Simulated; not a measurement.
# 1T-SnSSe 4 layers: electron bands

1T-SnSSe 4 layers; a = 3.752 Å in the plane. The bands below were taken from a PBE calculation by the program (a plane-wave cutoff of 420 eV and 12 × 12 × 1 k-points). Zero is the top of the valence band.

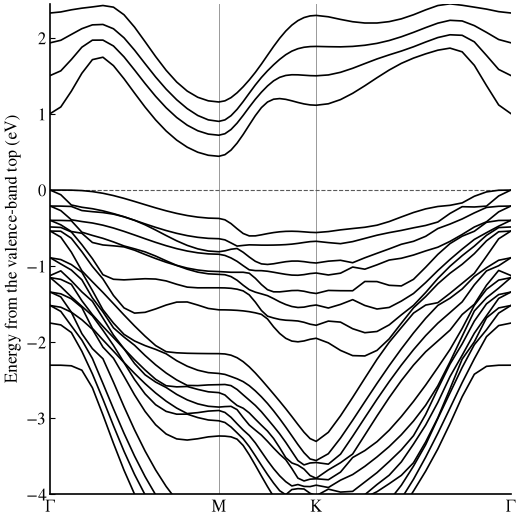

On the lines shown, the highest filled state is at Γ, the lowest empty one at M. The gap between them is 0.44 eV and indirect; the smallest vertical gap is 0.82 eV, at M. Spin–orbit coupling is left out.

```
point  highest filled (eV)  lowest empty (eV)  difference (eV)
    Γ                 0.00               1.01             1.01
    M                −0.37               0.44             0.82
    K                −0.56               1.12             1.67
```

Measured cost: 94 s on 4 threads of Intel Xeon at 2.50GHz (Skylake/Cascade Lake), shared host (SCF, bands and DOS, PBE-D3(BJ), SnSeS, 12 atoms, k-mesh 12×12×1, cutoff 420 eV).
